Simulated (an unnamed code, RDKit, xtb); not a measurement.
# [C5H7F2O2]+: ranking a sample of isomers, part 2 of 2

A sample of isomers of [C5H7F2O2]+ (charge +1) is drawn. Aim: find which of them has the lowest free energy at 298.15 K, then its properties. The sample is small against all isomers, and the most stable one of this formula need not be in it.

xtb, the unnamed code and PySCF; isolated molecules.

## (6) After refinement

```csv
label,spin,r2SCAN-D4/def2-SVP (kcal/mol),"r2SCAN-D4/def2-SVP, relaxed (kcal/mol)",time
c326c,singlet,0.0,0.0,33 s
c319c,singlet,4.2,4.6,18 s
c319ct,triplet,124.0,98.8,4 min
```

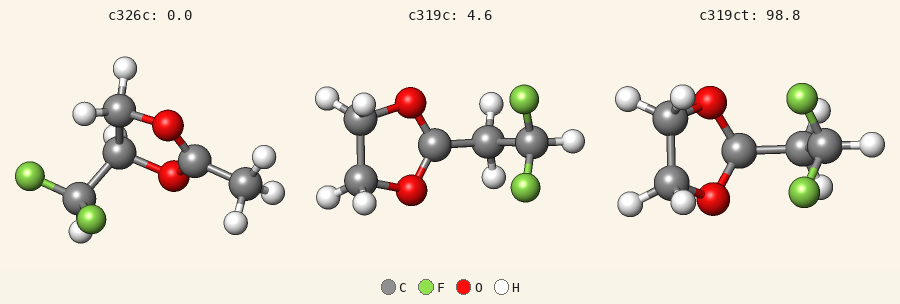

The relaxed structures, with energies at r2SCAN-D4/def2-SVP in kcal/mol.

## (7) Vibrations and thermal terms

The lowest few in one piece go on as finalists. In this search the thermal terms come from GFN2-xTB at its own nearest minimum. The first, c326c:

The input, start.xyz:

```xyz
16
c326c
C      1.261437     0.799759    -1.832129
C      0.213235     0.116153    -1.077439
C     -1.722737    -0.254884     0.000308
C     -0.765924    -1.434637     0.213882
C     -0.182902    -1.457247     1.628091
F      0.384469    -0.240345     1.838880
F     -1.217214    -1.609968     2.470897
O     -0.879086     0.692786    -0.739527
O      0.337704    -1.110514    -0.695638
H      1.766294     0.091789    -2.503763
H      2.011768     1.159219    -1.103629
H      0.849855     1.661617    -2.370764
H     -2.037703     0.236086     0.930192
H     -2.589967    -0.474042    -0.636686
H     -1.166903    -2.414784    -0.077653
H      0.570967    -2.246157     1.790356
```

On the command line:

```sh
$ xtb start.xyz --gfn 2 --ohess tight --chrg 1
```

Log:

```text
* xtb version 6.7.1
   ID    Z sym.   atoms
    1    6 C      1-5
    2    9 F      6, 7
    3    8 O      8, 9
    4    1 H      10-16

           -------------------------------------------------
          |                Calculation Setup                |
           -------------------------------------------------

          program call               : xtb start.xyz --gfn 2 --ohess tight --chrg 1
          coordinate file            : start.xyz
          omp threads                :                     4

           -------------------------------------------------
          |                 G F N 2 - x T B                 |
           -------------------------------------------------

      * Hamiltonian:
        H0-scaling (s, p, d)           1.850000    2.230000    2.230000
        zeta-weighting                 0.500000
      * Dispersion:
        s8                             2.700000
        a1                             0.520000
        a2                             5.000000
        s9                             5.000000
      * Repulsion:
        kExp                           1.500000    1.000000
        rExp                           1.000000
      * Coulomb:
        alpha                          2.000000
        third order                    shell-resolved
        anisotropic                    true
        a3                             3.000000
        a5                             4.000000
        cn-shift                       1.200000
        cn-exp                         4.000000
        max-rad                        5.000000

          ...................................................
          :                      SETUP                      :
          :.................................................:
          :  # basis functions                  43          :
          :  # atomic orbitals                  43          :
          :  # shells                           25          :
          :  # electrons                        52          :
          :  max. iterations                   250          :
          :  Hamiltonian                  GFN2-xTB          :
          :  restarted?                      false          :
          :  GBSA solvation                  false          :
          :  PC potential                    false          :
          :  electronic temp.          300.0000000     K    :
          :  accuracy                    1.0000000          :
          :  -> integral cutoff          0.2500000E+02      :
          :  -> integral neglect         0.1000000E-07      :
          :  -> SCF convergence          0.1000000E-05 Eh   :
          :  -> wf. convergence          0.1000000E-03 e    :
          :  Broyden damping             0.4000000          :
          :  net charge                          1          :
          :  unpaired electrons                  0          :
          ...................................................

[... 36 lines left out ...]
         :: total energy             -31.431636352071 Eh    ::
[... 33 lines left out ...]
          :   grad. convergence          0.8000000E-03 Eh/α :
[... 45 lines left out ...]
 * total energy  :   -31.4332039 Eh     change       -0.1567538E-02 Eh
[... 36 lines left out ...]
 * total energy  :   -31.4337677 Eh     change       -0.8632296E-04 Eh
[... 35 lines left out ...]
 * total energy  :   -31.4338622 Eh     change       -0.3446737E-04 Eh
[... 34 lines left out ...]
 * total energy  :   -31.4339134 Eh     change       -0.1907873E-04 Eh
[... 32 lines left out ...]
 * total energy  :   -31.4339260 Eh     change       -0.3621146E-05 Eh
[... 32 lines left out ...]
 * total energy  :   -31.4339322 Eh     change       -0.1687412E-05 Eh
[... 20 lines left out ...]
   *** GEOMETRY OPTIMIZATION CONVERGED AFTER 13 ITERATIONS ***
[... 18 lines left out ...]
 final structure:
[... 60 lines left out ...]
          :  -> SCF convergence          0.1000000E-05 Eh   :
[... 11 lines left out ...]
   *** convergence criteria satisfied after 3 iterations ***
[... 52 lines left out ...]
writing file <hessian>, containing the non-mass-weighted Hessian matrix in atomic units (Eₕ/Bohr²).
[... 152 lines left out ...]
          :  # imaginary freq.                       0      :
[... 9 lines left out ...]
    mode    ω/cm⁻¹     T·S(HO)/kcal·mol⁻¹    T·S(FR)/kcal·mol⁻¹   T·S(vib)
   ------------------------------------------------------------------------
       1     50.26    -1.43324 ( 50.52%)    -1.05474 ( 49.48%)    -1.24595
       2     67.94    -1.25584 ( 77.32%)    -0.96551 ( 22.68%)    -1.19000
       3     84.64    -1.12706 ( 89.15%)    -0.90043 ( 10.85%)    -1.10247
       4    168.83    -0.73002 ( 99.24%)    -0.69598 (  0.76%)    -0.72976
       5    241.77    -0.53364 ( 99.82%)    -0.58963 (  0.18%)    -0.53374
       6    257.26    -0.50098 ( 99.86%)    -0.57123 (  0.14%)    -0.50108
   ------------------------------------------------------------------------

   temp. (K)  partition function   enthalpy   heat capacity  entropy
                                   cal/mol     cal/K/mol   cal/K/mol   J/K/mol
 298.15  VIB   401.                 3747.440     24.127     23.550
         ROT  0.426E+06              888.727      2.981     28.738
         INT  0.171E+09             4636.167     27.108     52.289
         TR   0.491E+26             1481.212      4.968     40.659
         TOT                        6117.3797    32.0761    92.9473   388.8914

       T/K    H(0)-H(T)+PV         H(T)/Eh          T*S/Eh         G(T)/Eh
   ------------------------------------------------------------------------
    298.15    0.974867E-02    0.126602E+00    0.441623E-01    0.824397E-01
   ------------------------------------------------------------------------

         :::::::::::::::::::::::::::::::::::::::::::::::::::::
         ::                  THERMODYNAMIC                  ::
         :::::::::::::::::::::::::::::::::::::::::::::::::::::
         :: total free energy         -31.351493000010 Eh   ::
         ::.................................................::
         :: total energy              -31.433932710683 Eh   ::
         :: zero point energy           0.116853299430 Eh   ::
         :: G(RRHO) w/o ZPVE           -0.034413588757 Eh   ::
         :: G(RRHO) contrib.            0.082439710673 Eh   ::
         :::::::::::::::::::::::::::::::::::::::::::::::::::::

optimized geometry written to: xtbopt.xyz

           -------------------------------------------------
          | TOTAL ENERGY              -31.433932710683 Eh   |
          | TOTAL ENTHALPY            -31.307330746108 Eh   |
          | TOTAL FREE ENERGY         -31.351493000010 Eh   |
          | GRADIENT NORM               0.000192713164 Eh/α |
          | HOMO-LUMO GAP               3.904645514178 eV   |
           -------------------------------------------------

------------------------------------------------------------------------
------------------------------------------------------------------------
 total:
```

## (8) Zero-point energy and free-energy terms

As xtb prints them, at 298.15 K, with its own treatment of low modes:

```csv
label,SMILES,spin,lowest mode (cm⁻¹),zero-point (kcal/mol),G − E (kcal/mol)
c326c,C[C+]1OC[C@H](C(F)F)O1,singlet,50,73.3,51.7
c319c,FC(F)C[C+]1OCCO1,singlet,28,74.1,52.7
c319ct,FC(F)C[C+]1OCCO1,triplet,23,70.0,48.4
```

## (9) Energies at the top level

Single points at CCSD(T)/def2-SVP + MP2/def2-TZVPP - MP2/def2-SVP on the refined geometries decide the order.

c326c, CCSD(T)/def2-SVP:

The input, input.yaml:

```yaml
basis:
  gaussian: {orbitals: def2-SVP}
crystal:
  periodic: [false, false, false]
  atoms:
    - {symbol: C, position_ang: [1.261437, 0.799759, -1.832129]}
    - {symbol: C, position_ang: [0.213235, 0.116153, -1.077439]}
    - {symbol: C, position_ang: [-1.722737, -0.254884, 0.000308]}
    - {symbol: C, position_ang: [-0.765924, -1.434637, 0.213882]}
    - {symbol: C, position_ang: [-0.182902, -1.457247, 1.628091]}
    - {symbol: F, position_ang: [0.384469, -0.240345, 1.838880]}
    - {symbol: F, position_ang: [-1.217214, -1.609968, 2.470897]}
    - {symbol: O, position_ang: [-0.879086, 0.692786, -0.739527]}
    - {symbol: O, position_ang: [0.337704, -1.110514, -0.695638]}
    - {symbol: H, position_ang: [1.766294, 0.091789, -2.503763]}
    - {symbol: H, position_ang: [2.011768, 1.159219, -1.103629]}
    - {symbol: H, position_ang: [0.849855, 1.661617, -2.370764]}
    - {symbol: H, position_ang: [-2.037703, 0.236086, 0.930192]}
    - {symbol: H, position_ang: [-2.589967, -0.474042, -0.636686]}
    - {symbol: H, position_ang: [-1.166903, -2.414784, -0.077653]}
    - {symbol: H, position_ang: [0.570967, -2.246157, 1.790356]}
total_charge: 1
magnetization: {spin_polarized: false}
correlation: {method: ccsd_t, frozen_orbitals: {O: 1, C: 1, H: 0, F: 1}}
```

On the command line:

```sh
$ dft run input.yaml --threads 4 --pin off --max-ram 7830MiB --events-out events.jsonl --progress --plain --runs-dir runs
```

Log:

```text
Warning: RAYON_NUM_THREADS=4 ignored (pool sized by the plan → 4); use --threads N
Functional definition: HF
  name "HF"
  exchange = exact_x
  correlation = 0
1610 factors; integrals over basis functions are off by at most 1.4e-3 eV
mean field evaluation 1: about -14725.2468 eV, gradient 5.2e1 eV
mean field evaluation 2: about -14725.4905 eV, gradient 5.2e1 eV
mean field evaluation 4: about -14730.9716 eV, gradient 5.1e0 eV
mean field evaluation 8: about -14731.0580 eV, gradient 3.4e-1 eV
mean field evaluation 16: about -14725.2467 eV, gradient 5.2e1 eV
mean field -14731.05843321 eV, -541.3564123504 hartree, gradient 1.1e-6 eV, S^2 0.000000; 0 other end points of the search recorded, 0 dependent functions left out
9 core orbitals not correlated: weight in the atoms' cores, before any rotation towards them, 1.000 or more for the frozen orbitals, at most 0.000 for the correlated occupied ones
reference -14731.05843321 eV, -541.3564123504 hartree; 26, 26 occupied and 126, 126 virtual orbitals, 1610 factors
second order -37.55068905 eV of doubles, -0.00000000 eV of singles
cycle   1  -37.92126348 eV  change   -3.7e-1 eV  update   1.5e-1
cycle   2  -38.87265912 eV  change   -9.5e-1 eV  update   4.2e-2
cycle   3  -39.12599723 eV  change   -2.5e-1 eV  update   2.4e-2
cycle   4  -39.11080979 eV  change    1.5e-2 eV  update   6.2e-3
cycle   5  -39.10722671 eV  change    3.6e-3 eV  update   2.9e-3
cycle   6  -39.10832836 eV  change   -1.1e-3 eV  update   8.9e-4
cycle   7  -39.10795792 eV  change    3.7e-4 eV  update   3.8e-4
cycle   8  -39.10766173 eV  change    3.0e-4 eV  update   1.3e-4
cycle   9  -39.10768938 eV  change   -2.8e-5 eV  update   5.2e-5
cycle  10  -39.10776705 eV  change   -7.8e-5 eV  update   2.1e-5
cycle  11  -39.10774369 eV  change    2.3e-5 eV  update   7.6e-6
perturbative correction -1.13707719 eV, -0.0417868159 hartree
Total energy: -14771.30325408 eV, -542.8353822386 hartree
```

Wall time 97 s (4 threads of Arm Neoverse V1, shared host); peak memory 1.9 GiB.

## (10) c326c at MP2/def2-TZVPP

input.yaml, as its differences from that of step 9:

```diff
@@ -1,3 +1 @@
-basis:
-  gaussian: {orbitals: def2-SVP}
 crystal:
@@ -21,4 +19,8 @@
     - {symbol: H, position_ang: [0.570967, -2.246157, 1.790356]}
+basis:
+  gaussian:
+    orbitals: def2-TZVPP
 total_charge: 1
-magnetization: {spin_polarized: false}
-correlation: {method: ccsd_t, frozen_orbitals: {O: 1, C: 1, H: 0, F: 1}}
+correlation:
+  method: mp2
+  frozen_orbitals: {O: 1, C: 1, H: 0, F: 1}
```

On the command line:

```sh
$ dft run input.yaml --threads 4 --pin off --max-ram 7830MiB --events-out events.jsonl --progress --plain --runs-dir runs
```

Log:

```text
Warning: RAYON_NUM_THREADS=4 ignored (pool sized by the plan → 4); use --threads N
[... 4 set-up lines as earlier in the session ...]
2349 factors; integrals over basis functions are off by at most 9.0e-4 eV
mean field evaluation 1: about -14741.9581 eV, gradient 5.6e1 eV
mean field evaluation 2: about -14742.4651 eV, gradient 5.6e1 eV
mean field evaluation 4: about -14748.6310 eV, gradient 5.8e0 eV
mean field evaluation 8: about -14748.7374 eV, gradient 3.9e-1 eV
mean field -14748.73791473 eV, -542.0061213127 hartree, gradient 5.6e-6 eV, S^2 0.000000; 0 other end points of the search recorded, 0 dependent functions left out
9 core orbitals not correlated: weight in the atoms' cores, before any rotation towards them, 1.000 or more for the frozen orbitals, at most 0.000 for the correlated occupied ones
reference -14748.73791473 eV, -542.0061213127 hartree; 26, 26 occupied and 342, 342 virtual orbitals, 2349 factors
second order -47.55114475 eV of doubles, -0.00000000 eV of singles
Total energy: -14796.28905948 eV, -543.7535936508 hartree
```

Wall time 15 s (4 threads of Arm Neoverse V1, shared host); peak memory 1.6 GiB.

## (11) c319c at CCSD(T)/def2-SVP

The input, input.yaml:

```yaml
crystal:
  periodic: [false, false, false]
  atoms:
    - {symbol: C, position_ang: [-1.246266, -0.884436, 0.627123]}
    - {symbol: C, position_ang: [0.045600, -1.651882, 0.990876]}
    - {symbol: C, position_ang: [1.071129, -1.334240, -0.014538]}
    - {symbol: C, position_ang: [2.253058, -1.427212, -1.925983]}
    - {symbol: C, position_ang: [2.658460, -0.184852, -1.118280]}
    - {symbol: F, position_ang: [-1.612748, -1.236608, -0.622843]}
    - {symbol: F, position_ang: [-0.979427, 0.436021, 0.632405]}
    - {symbol: O, position_ang: [1.228248, -2.046266, -1.068057]}
    - {symbol: O, position_ang: [1.809201, -0.291250, 0.080239]}
    - {symbol: H, position_ang: [-2.060372, -1.109356, 1.337377]}
    - {symbol: H, position_ang: [-0.158122, -2.731735, 0.978802]}
    - {symbol: H, position_ang: [0.388653, -1.326448, 1.983558]}
    - {symbol: H, position_ang: [3.047884, -2.172760, -2.057336]}
    - {symbol: H, position_ang: [1.768440, -1.212560, -2.887146]}
    - {symbol: H, position_ang: [3.699172, -0.179710, -0.769564]}
    - {symbol: H, position_ang: [2.410298, 0.773228, -1.593016]}
basis:
  gaussian:
    orbitals: def2-SVP
total_charge: 1
correlation:
  method: ccsd_t
  frozen_orbitals: {O: 1, C: 1, H: 0, F: 1}
```

On the command line:

```sh
$ dft run input.yaml --threads 4 --pin off --max-ram 7830MiB --events-out events.jsonl --progress --plain --runs-dir runs
```

Log:

```text
Warning: RAYON_NUM_THREADS=4 ignored (pool sized by the plan → 4); use --threads N
[... 4 set-up lines as earlier in the session ...]
1608 factors; integrals over basis functions are off by at most 1.5e-3 eV
mean field evaluation 1: about -14725.0093 eV, gradient 5.2e1 eV
mean field evaluation 2: about -14725.2504 eV, gradient 5.2e1 eV
mean field evaluation 4: about -14730.8033 eV, gradient 5.1e0 eV
mean field evaluation 8: about -14730.8898 eV, gradient 3.1e-1 eV
mean field evaluation 16: about -14725.0085 eV, gradient 5.2e1 eV
mean field -14730.89021879 eV, -541.3502305846 hartree, gradient 1.1e-6 eV, S^2 0.000000; 0 other end points of the search recorded, 0 dependent functions left out
9 core orbitals not correlated: weight in the atoms' cores, before any rotation towards them, 1.000 or more for the frozen orbitals, at most 0.000 for the correlated occupied ones
reference -14730.89021879 eV, -541.3502305846 hartree; 26, 26 occupied and 126, 126 virtual orbitals, 1608 factors
second order -37.55939748 eV of doubles, -0.00000000 eV of singles
cycle   1  -37.91740776 eV  change   -3.6e-1 eV  update   1.5e-1
cycle   2  -38.86994890 eV  change   -9.5e-1 eV  update   4.3e-2
cycle   3  -39.12916019 eV  change   -2.6e-1 eV  update   2.4e-2
cycle   4  -39.11306669 eV  change    1.6e-2 eV  update   6.1e-3
cycle   5  -39.10964363 eV  change    3.4e-3 eV  update   2.7e-3
cycle   6  -39.11049386 eV  change   -8.5e-4 eV  update   7.7e-4
cycle   7  -39.11005770 eV  change    4.4e-4 eV  update   3.1e-4
cycle   8  -39.10975740 eV  change    3.0e-4 eV  update   1.0e-4
cycle   9  -39.10977763 eV  change   -2.0e-5 eV  update   3.2e-5
perturbative correction -1.13585036 eV, -0.0417417308 hartree
Total energy: -14771.13584678 eV, -542.8292301337 hartree
```

Run time: 93 s. Hardware: 4 threads of Arm Neoverse V1, shared host; peak memory 1.9 GiB.

## (12) Free energies and the winner

Energies in kcal/mol from c326c; G adds the thermal terms to the CCSD(T)/def2-SVP + MP2/def2-TZVPP - MP2/def2-SVP energy. The columns left of the relaxed level are at the tight-binding geometries.

```csv
label,SMILES,spin,r2SCAN-D4/def2-SVP,"r2SCAN-D4/def2-SVP, relaxed",HF/def2-SVP,MP2/def2-SVP,CCSD(T)/def2-SVP + MP2/def2-TZVPP - MP2/def2-SVP,G,share at equilibrium,T1
c326c,C[C+]1OC[C@H](C(F)F)O1,singlet,0.0,0.0,0.0,0.0,0.0,0.0,99.9 %,0.015
c319c,FC(F)C[C+]1OCCO1,singlet,4.2,4.6,3.9,3.7,2.9,3.9,0.1 %,0.015
c319ct,FC(F)C[C+]1OCCO1,triplet,124.0,98.8,112.7,136.0,118.8,115.4,< 0.1 %,0.055
```

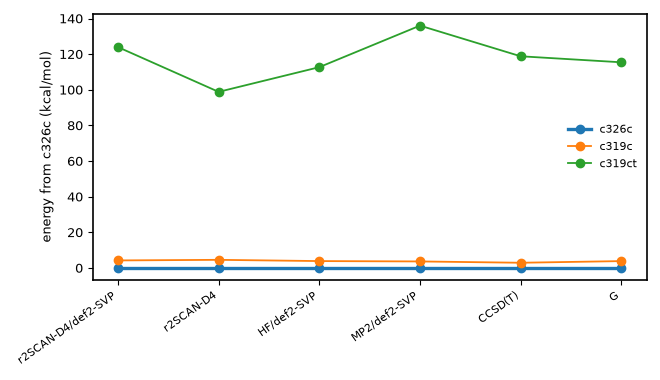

The finalists at each level, measured from c326c.

Lowest found: c326c, `C[C+]1OC[C@H](C(F)F)O1`, a singlet. Bond lengths: C1–C2 1.461 Å, C3–C4 1.534 Å, C4–C5 1.530 Å, C5–F6 1.359 Å, C5–F7 1.343 Å, C2–O8 1.281 Å, C3–O8 1.469 Å, C2–O9 1.291 Å, C4–O9 1.466 Å, C1–H10 1.099 Å, C1–H11 1.106 Å, C1–H12 1.097 Å, C3–H13 1.098 Å, C3–H14 1.098 Å, C4–H15 1.098 Å, C5–H16 1.103 Å. Some angles: C1–C2–O8 122.5°, C1–C2–O9 121.9°, O8–C2–O9 115.6°, C3–C4–C5 112.2°, C3–C4–O9 102.3°, C5–C4–O9 106.8°, C4–C3–O8 102.0°, C4–C5–F6 106.8°, C4–C5–F7 106.8°, F6–C5–F7 109.0°.

```xyz
16

C     1.2614    0.7998   -1.8321
C     0.2132    0.1162   -1.0774
C    -1.7227   -0.2549    0.0003
C    -0.7659   -1.4346    0.2139
C    -0.1829   -1.4572    1.6281
F     0.3845   -0.2403    1.8389
F    -1.2172   -1.6100    2.4709
O    -0.8791    0.6928   -0.7395
O     0.3377   -1.1105   -0.6956
H     1.7663    0.0918   -2.5038
H     2.0118    1.1592   -1.1036
H     0.8499    1.6616   -2.3708
H    -2.0377    0.2361    0.9302
H    -2.5900   -0.4740   -0.6367
H    -1.1669   -2.4148   -0.0777
H     0.5710   -2.2462    1.7904
```

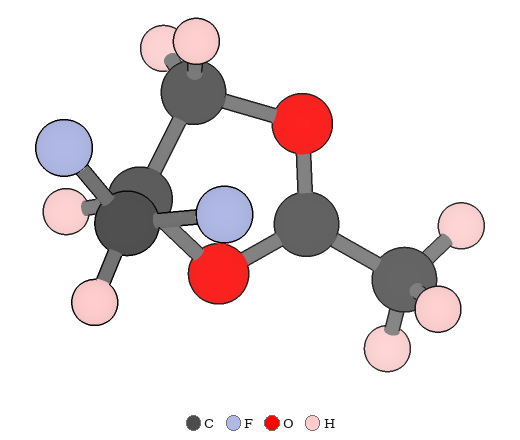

The lowest structure found, seen from a chosen angle (carbon dark grey, fluorine light blue, oxygen red, hydrogen pink).

## (13) Outcome

This closing draws on all 2 parts.

| quantity | value |
| --- | --- |
| lowest structure found | C[C+]1OC[C@H](C(F)F)O1, singlet |
| next finalist | FC(F)C[C+]1OCCO1, singlet, 3.9 kcal/mol higher in G |
| share at equilibrium, among the finalists | 99.9 % |
| funnel | 15 starts, 13 minima at GFN2-xTB, 6 screening runs, 3 relaxed, 3 ranked |

What this shows: `C[C+]1OC[C@H](C(F)F)O1` comes out lowest. The margin of 3.9 kcal/mol over the next finalist is beyond the usual error of the last level; it says nothing of structures that weren't ranked. r2SCAN-D4/def2-SVP, r2SCAN-D4/def2-SVP, relaxed, HF/def2-SVP and MP2/def2-SVP already put its bonding pattern lowest among the structures in one piece. A large T1 diagnostic among the finalists warns that one reference determinant may not suffice. It concerns: the finalist FC(F)C[C+]1OCCO1 (triplet). 2 minima inside the window were never screened. The search is not exhaustive (a finite list of starts, one conformer a finalist), so a lower isomer can't be ruled out. Only 4 drawn patterns were tried, so whole families of isomers are missing, and the result ranks this sample alone.
